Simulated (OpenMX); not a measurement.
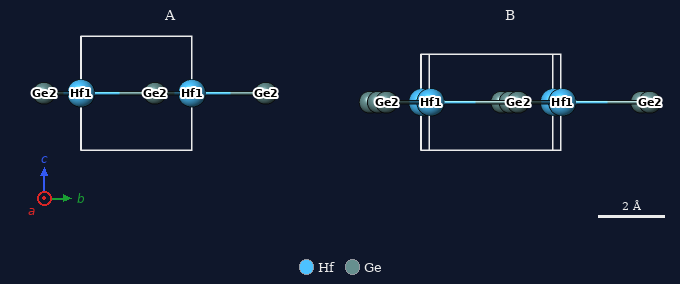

Two geometries of crystalline HfGe (a generated structure, set up in P-6m2), drawn at one scale. One is the start of a relaxation, the other its converged end. Style: ball-and-stick. Shown: the cell of the calculation, along the a axis.

Computed with OpenMX, Kohn-Sham DFT of a periodic cell, PBE, OpenMX 2013 PBE set. (k-point mesh 5 × 5 × 5; occupations fermi-dirac; smearing width 0.05 eV; basis quick; no spin polarisation)

Which one is relaxed?

Answer. Structure B is the relaxed one. The run lets cell and atoms move. The energy falls by 3.194 eV per cell of the calculation in 12 geometry steps. Largest force component: 0.013 eV/Å at the start, 0.0036 eV/Å at the end. The pressure goes from 40.30 to −0.20 GPa. The largest moves relative to the cell, 0.092 Å, are those of Hf1 and Ge2. Hf1 goes along [−1 1 0]. By element the largest moves are Hf 0.092 Å, Ge 0.092 Å. The volume changes by +18.4 %, with a 3.934 → 4.531 Å (+15.2 %), b 3.934 → 4.532 Å (+15.2 %), c 3.510 → 2.959 Å (−15.7 %), γ 120.0° → 113.6°. Some distances before and after: Hf1–Hf1 3.510 → 2.959 Å, Hf1–Ge2 2.271 → 2.712 Å. Among the angles between lasting bonds that change: Ge2–Hf1–Ge2 120.0° → 132.9°, Hf1–Ge2–Hf1 120.0° → 132.9°, Ge2–Hf1–Ge2 120.0° → 113.5°. The space group (tolerance 0.01 Å) goes from P-6m2 (No. 187) to Amm2 (No. 38).

Cost: a run of the PBE cell relaxation behind this (2 atoms in its input) took 8.2 min of wall time on one thread of Intel Xeon 6975P-C (Granite Rapids). The command was `openmx HfGe.dat -nt 1 > HfGe.std`. The host was shared, so the time is rough.
